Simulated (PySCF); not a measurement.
```xyz
20

C     2.6570   -0.7513   -0.6714
C     1.5324    0.2630   -0.8402
C     1.1133    0.8372    0.5085
C    -0.0640    0.8183    1.0435
C    -1.4553    0.3962    0.8871
C    -2.0660    0.9351   -0.4159
C    -1.5636   -1.1329    0.9577
H     2.3300   -1.5776   -0.0436
H     3.5249   -0.2895   -0.2055
H     2.9566   -1.1500   -1.6391
H     1.8708    1.0893   -1.4718
H     0.6778   -0.2095   -1.3240
H     1.9425    1.2981    1.0380
H    -2.0414    0.8121    1.7209
H    -3.1237    0.6828   -0.4626
H    -1.9609    2.0161   -0.4669
H    -1.5661    0.5007   -1.2781
H    -1.1551   -1.4992    1.8964
H    -1.0090   -1.5885    0.1410
H    -2.6052   -1.4397    0.8871
```

Geometry: GFN2-xTB.

These are results of UKS B3LYP, pcH-1 on C H, non-relativistic, mean-field spin-orbit, GIAO in PySCF, not measurements.

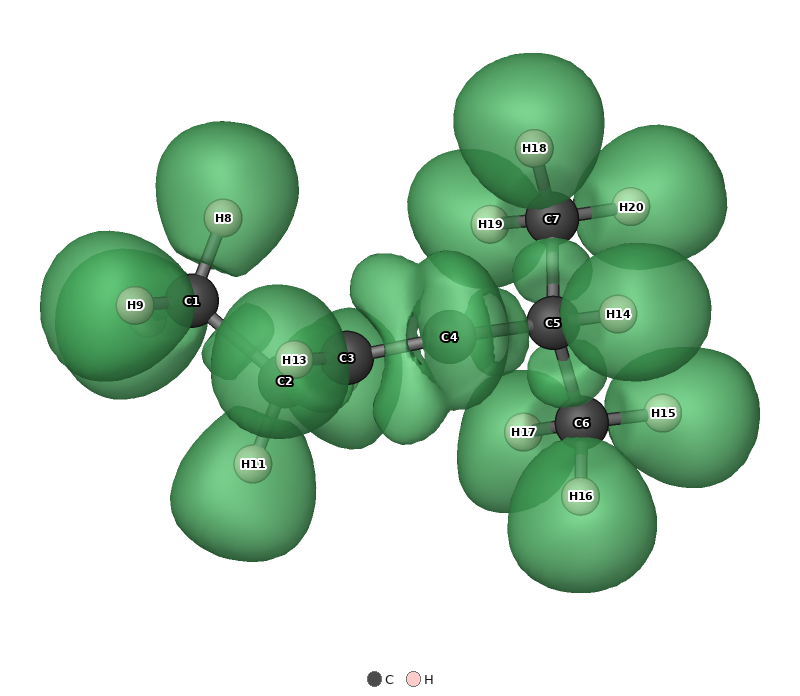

C$_{7}$H$_{13}$ (SMILES CC/C=[C]\C(C)C) (doublet). Isosurface of the electron localisation function at 0.75 (green), seen across its widest extent. Core shells and regions of very low density are left out.

Q: Identify the bonds, lone pairs and shells in this picture.

A: The surface consists of four regions between bonded C–C atoms (shared pairs), 13 regions around hydrogen nuclei and one region on C in which the atom's valence shell and bonds are merged.

Values along some short contacts:
C–C (1.29 Å): the ELF peaks at about 0.90 between the atoms (a multiple bond). C–H (1.09 Å): the ELF climbs to about 1 towards the hydrogen, as it does in any bond to H (an ordinary covalent bond to hydrogen).

The PySCF run behind this (20 atoms in its input) took 83 s of wall time on one thread of Arm Neoverse V1, with a peak memory of 0.97 GiB. The host was shared, so the time is rough.
